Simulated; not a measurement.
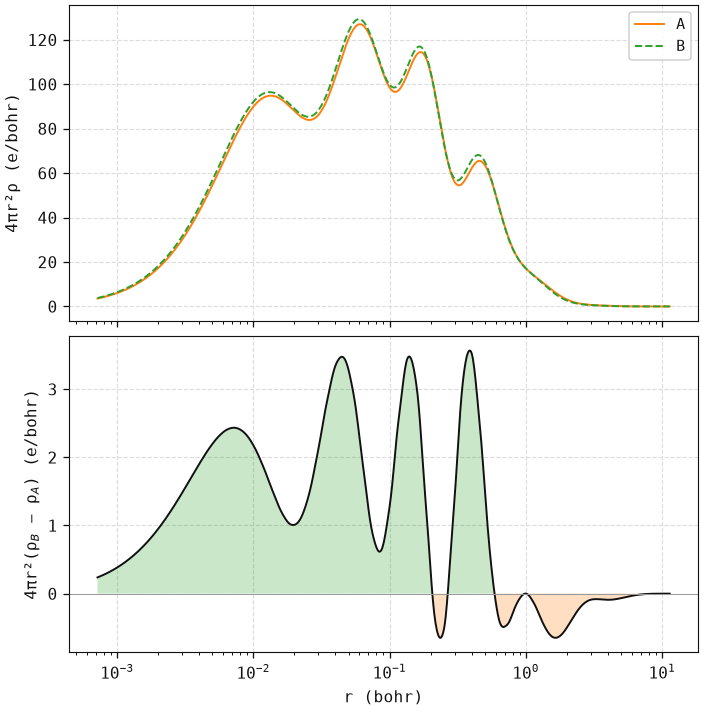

Two nuclei with the same 69 electrons, [Xe] 4f14 6s1 (high spin), were computed: Lu²⁺; Yb⁺. Method: scalar-relativistic Kohn-Sham, PBE, spin-polarised, spherical densities, finite nucleus; computed with the in-house radial solver.

The plot shows both radial densities and the radial density of run B less that of run A; on the logarithmic r axis, areas aren't charges.

> Assign A and B and describe the change of the density.

A is Yb⁺; B is Lu²⁺. B holds 1.1 electrons more than A where the difference is positive (most at r = 0.39 bohr) and 1.1 electrons fewer where it is negative (most at r = 0.24 bohr), with no net change. The larger nuclear charge draws every shell in.

Timing: of two timed runs behind this, the shorter needed 10 s of wall time and the longer 12 s, on one thread (processor not recorded).
